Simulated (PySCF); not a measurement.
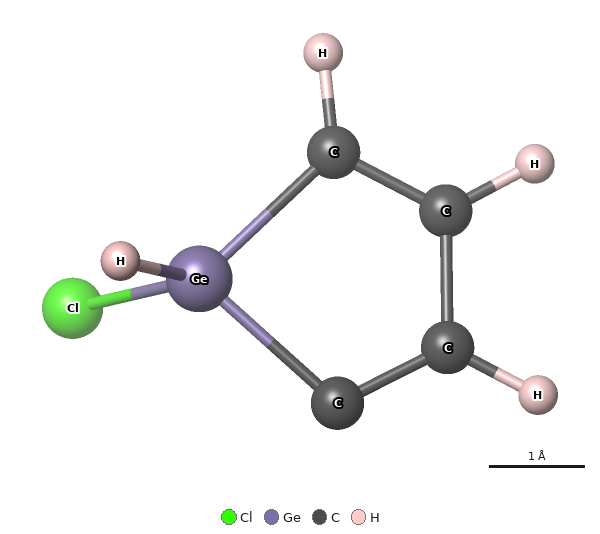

The structure as given in the input (ball-and-stick view, seen at a tilt). Sticks mark near contacts. Bond lengths as drawn: Cl–Ge 2.10 Å, C–C 1.32 to 1.47 Å, C–Ge 1.97 to 1.99 Å, C–H 1.08 Å and Ge–H 1.52 Å.

EPR calculation of C4H4ClGe

- system: C4H4ClGe, multiplicity 2
- method: UKS B3LYP, def2-TZVP-core on Ge, pcH-1 on C Cl H, non-relativistic, mean-field spin-orbit, GIAO (PySCF 2.14.0)

It belongs to a series of runs on one base structure; here: H removed from sp2 C.

Input:
```
{"job": {"kind": "epr", "basis": "pcH-1"}, "charge": 0, "multiplicity": 2}
Cl     3.015989    -0.207389    -0.848614
Ge     1.379188     0.404444     0.320351
C      0.014080     1.446642    -0.639345
C     -1.125584     0.783846    -0.676338
C     -1.145590    -0.554099    -0.056567
C     -0.024858    -0.987726     0.527341
H      1.938831     1.048240     1.579053
H     -2.033978     1.149260    -1.132479
H     -2.062320    -1.127563    -0.098398
H      0.053125    -1.951001     1.002467
```

The first line tells a small driver script what to run in PySCF; the rest is the geometry in Å.

Run on 1 CPU thread, shared host.

Run as:
```bash
OMP_NUM_THREADS=1 python <driver script> task.json out
```

Output:
```
UKS, coarse grid
  cycle   1  E = -2691.90149376  |g| = 1.37e+00
  cycle   2  E = -2691.81563752  |g| = 1.01e+00
  cycle   3  E = -2691.98268842  |g| = 3.97e-01
  cycle   4  E = -2692.01687631  |g| = 9.85e-02
  cycle   5  E = -2692.02198166  |g| = 2.39e-02
  cycle   6  E = -2692.02229761  |g| = 5.31e-03
  cycle   7  E = -2692.02232906  |g| = 2.92e-03
  cycle   8  E = -2692.02234945  |g| = 2.50e-03
  cycle   9  E = -2692.02236472  |g| = 1.23e-03
  cycle  10  E = -2692.02236737  |g| = 8.86e-04
UKS, final grid
  cycle   1  E = -2692.02241105  |g| = 9.60e-04
  cycle   2  E = -2692.02241074  |g| = 1.68e-03
  cycle   3  E = -2692.02241238  |g| = 3.37e-04
  cycle   4  E = -2692.02241267  |g| = 2.65e-04
  cycle   5  E = -2692.02241312  |g| = 7.57e-05
  cycle   6  E = -2692.02241314  |g| = 5.50e-05
  cycle   7  E = -2692.02241315  |g| = 2.25e-05
E = -2692.02241315 Eh   <S^2> = 0.7662 (exact 0.7500)
g shifts (ppm)      1          2          3
  rmc          -166       -166       -166
  gc             -5         25         12
  oz_so       -5623       -973         58
  total       -5794      -1114        -96
hyperfine (MHz)  atom isotope    a_iso     a_fc   dipolar eigenvalues
    0  35Cl       0.13       0.03     -1.53     -0.65      2.18
    1  73Ge     -41.35     -41.77     -9.38      4.38      5.01
    2   13C     412.12     412.42    -76.89    -50.75    127.64
    3   13C      -2.21      -2.22    -20.84      3.85     17.00
    4   13C      77.11      77.21     -8.05     -0.78      8.84
    5   13C      26.02      26.01    -13.86      1.94     11.92
    6    1H      -1.05      -1.06     -3.02     -2.05      5.07
    7    1H      80.79      80.78     -6.31     -4.91     11.22
    8    1H       3.15       3.16     -3.70     -2.52      6.22
    9    1H       8.44       8.44     -3.44      0.97      2.47
```

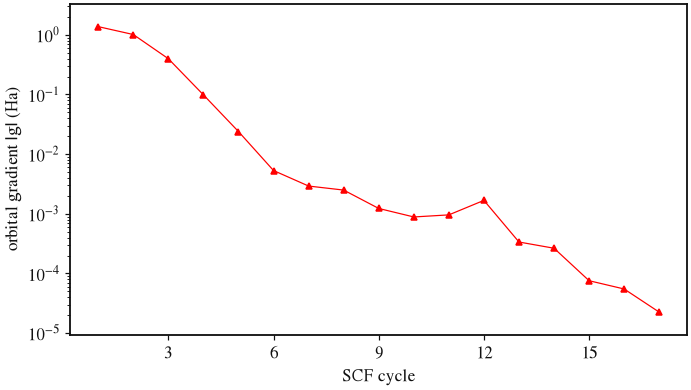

Convergence of the self-consistent field: orbital gradient |g| against the SCF cycle. All cycles printed in the log are drawn one after another.

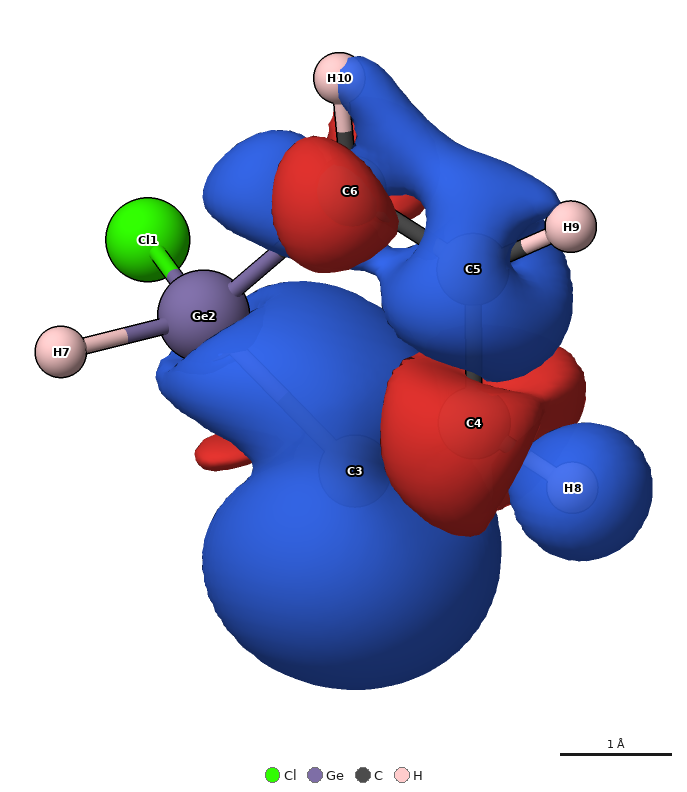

Isosurfaces of the spin density at +0.006 (blue) and −0.006 e/Å³ (red), seen at a tilt. The unpaired spin (1 electron) lies mostly on C3 (about 0.8) and Ge2 (about 0.1), in electrons by Hirshfeld's partition.

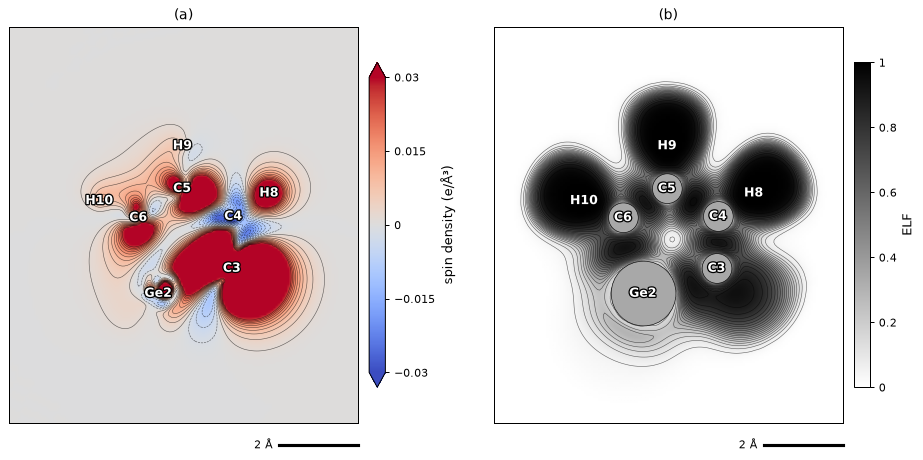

(a) spin density; (b) ELF on the plane of atoms Ge2, C6 and C5. Grey discs, where drawn, cover atomic cores. C–C (1.32 Å): the ELF peaks at about 0.95 between the atoms (a multiple bond by its length, whose ELF region spreads away from the axis). C–Ge (1.97 Å): the ELF peaks at about 0.90 in the valence shell of C, 0.7 Å from its nucleus, and is about 0.70 at the midpoint. The unpaired spin (1 electron) lies mostly on C3 (about 0.8) and Ge2 (about 0.1), in electrons by Hirshfeld's partition.

Results in brief:

- outcome: converged
- total energy: −2692.022413 hartree
- ⟨S²⟩: 0.766
- isotropic g: 2.0000
- wall time: 2.1 min
- peak memory: 1.1 GiB

Hardware used: one thread of Arm Neoverse V1. The machine was shared with other jobs.
